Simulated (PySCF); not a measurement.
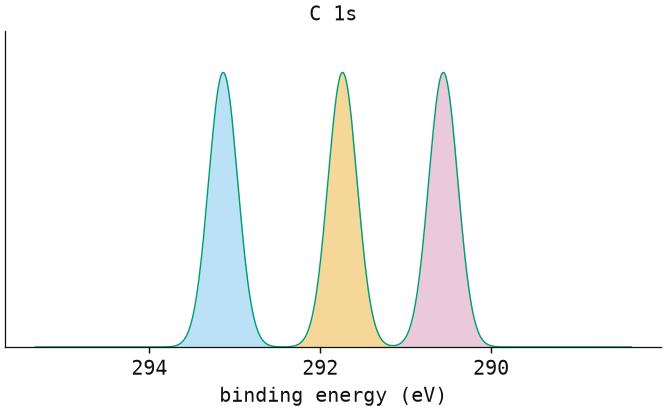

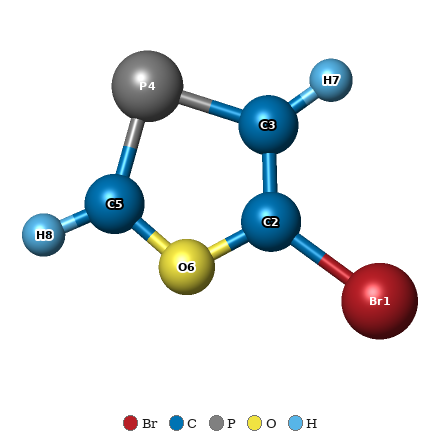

Simulated XPS of C₃H₂BrOP, SMILES Brc1cpco1. Vertical core-electron binding energies by ΔSCF (SCAN, pcX-2 on the ionised atom, pcseg-1 elsewhere, spin-free X2C; PySCF 2.14.0, at a GFN2-xTB geometry (no frequency check)), gas phase, against the vacuum level. One atom of each kind was ionised; within a panel, areas follow the number of like atoms, Gaussians of 0.4 eV full width. Only the regions named are shown.

**Assign the components.**

```
level  atoms  binding energy (eV)
 C 1s     C2                293.1
 C 1s     C5                291.7
 C 1s     C3                290.6
```

**How large is the chemical shift across the C 1s region?**

2.6 eV, from C3 at 290.6 eV to C2 at 293.1 eV.

Caveats: the tight-binding geometry is rougher than a DFT one and adds to the error.

Run time: the PySCF run behind this (8 atoms in its input) took 43 s of wall time on one thread of Arm Neoverse V1, with a peak memory of 0.45 GiB. The host was shared with other jobs.
